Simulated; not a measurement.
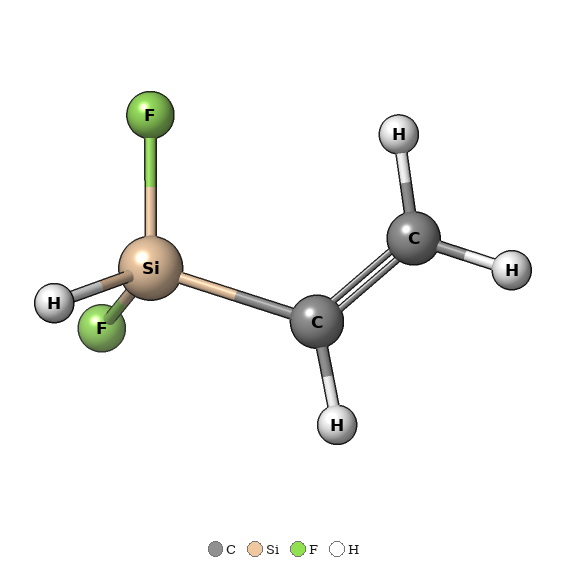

Rendered structure (ball-and-stick style). Double and triple bonds are drawn as two and three sticks.

The geometry was computed by an optimisation with PBE0-D4/def2-TZVP.

> Which formula does it have?

C2H4F2Si, 9 atoms: 2 carbon, 4 hydrogen, 2 fluorine and 1 silicon.

> Describe its rings.

It has no ring.

> Give the symmetry (Schoenflies symbol).

C1.

The parts below concern this one geometry. Atoms keep their numbers from picture to picture.

Shape

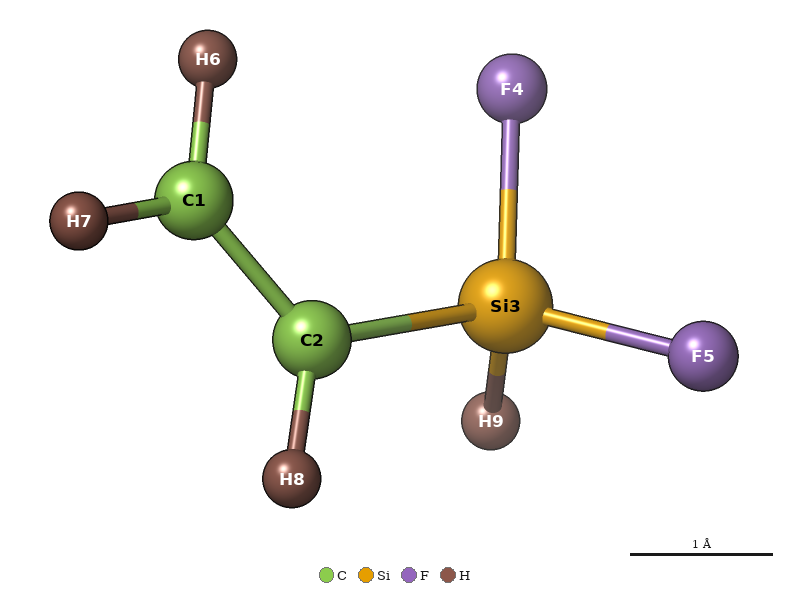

Atoms carry their numbers in the input.

List the bonds and their lengths.

| bond | length (Å) | order |
| --- | --- | --- |
| C1–C2 | 1.331 | double |
| C1–H6 | 1.086 | single |
| C1–H7 | 1.086 | single |
| C2–Si3 | 1.838 | single |
| C2–H8 | 1.089 | single |
| Si3–F4 | 1.590 | single |
| Si3–F5 | 1.589 | single |
| Si3–H9 | 1.476 | single |

Vibrations

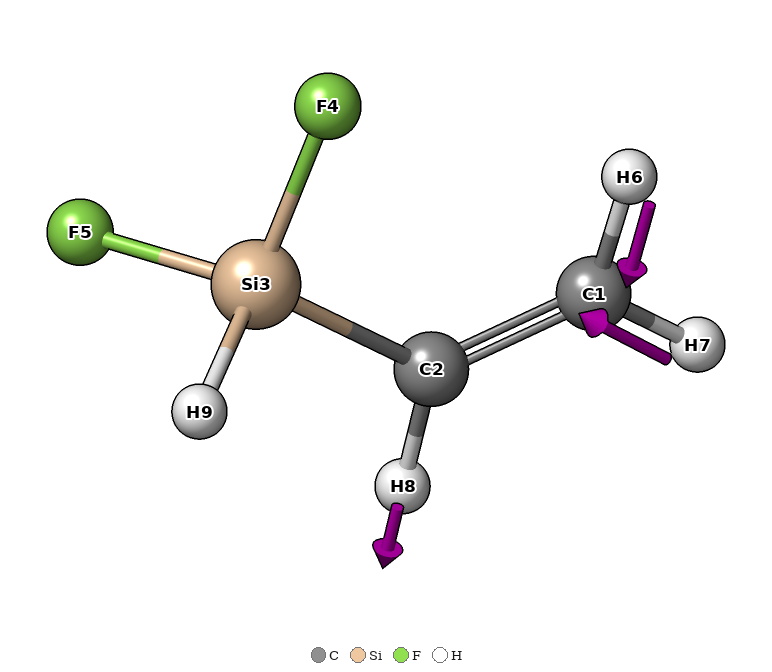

The arrows show one normal mode. Harmonic vibrations computed with RKS PBE0-D4/def2-TZVP at a stationary point of the same level.

> Describe the motion.

Mostly out-of-phase stretching of 3 C–H bonds.

> Estimate its harmonic wavenumber.

3138 cm⁻¹; it is mode 19 of 21 counted from the lowest.

Electronic properties

Method: RKS B3LYP-D4/def2-TZVPP.

Predict the main results.

- dipole moment: 2.17 D
- HOMO energy (Kohn–Sham orbital): −8.36 eV
- LUMO energy (Kohn–Sham orbital): −1.26 eV
- HOMO–LUMO gap: 7.10 eV
- dispersion correction: −27.1 kJ/mol

Charges

The questions are on Mulliken charges. Properties computed with RKS B3LYP-D4/def2-TZVPP.

List the Mulliken charges.

```tsv
atom	value (e)
C1	−0.19
C2	−0.22
Si3	0.82
F4	−0.32
F5	−0.32
H6	0.12
H7	0.12
H8	0.10
H9	−0.10
```

Mulliken values depend strongly on the basis set and can even reverse the polarity of a bond.

Wall-clock times with 9 atoms in the input: B3LYP-D4/def2-TZVPP single point, 7 s; PBE0-D4/def2-TZVP relaxation, 66 s; PBE0-D4/def2-TZVP vibrational analysis, 3.5 min. They ran on 2 threads (processor not recorded). Each time covers all that its run computed. The program was a development build.
